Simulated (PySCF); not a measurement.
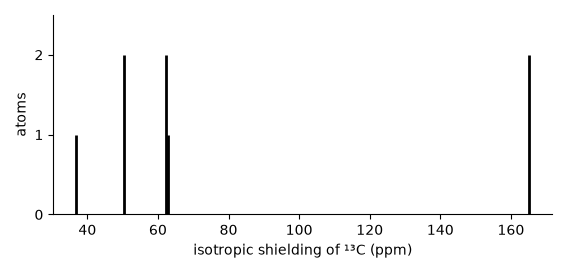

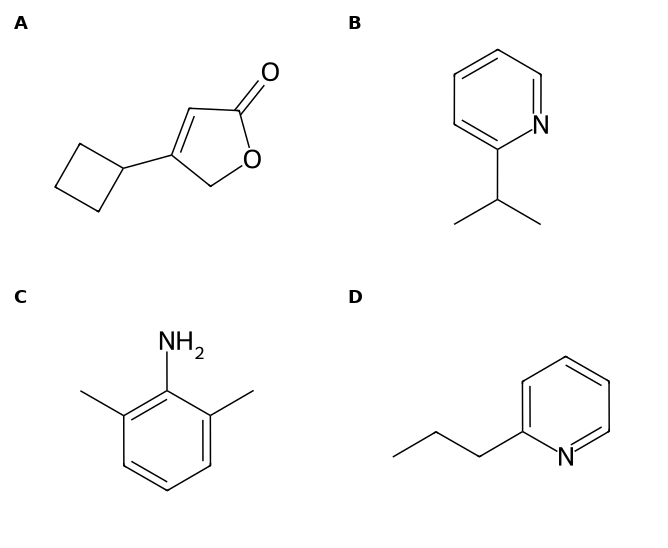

The sticks are computed shieldings of one of the molecules, for one fixed geometry (PBE0-D3(BJ)/def2-SVP) with near-equal lines merged to their mean. Low shielding means a high chemical shift. Method: GIAO PBE0/pcSseg-1 NMR shielding, non-relativistic, gas phase (PySCF 2.14.0).

Question: Match the spectrum to a structure.

Answer: C, `Cc1cccc(C)c1N`. Its 8 C atoms give lines at 36.7, 50.5 (2 atoms), 62.4 (2 atoms), 62.9, 165.2 (2 atoms) ppm.

Timing: 4 timed runs behind this (PBE0/pcSseg-1 NMR shielding; inputs of 20 atoms) took 32 to 55 s of wall time each, on one thread (processor not recorded).
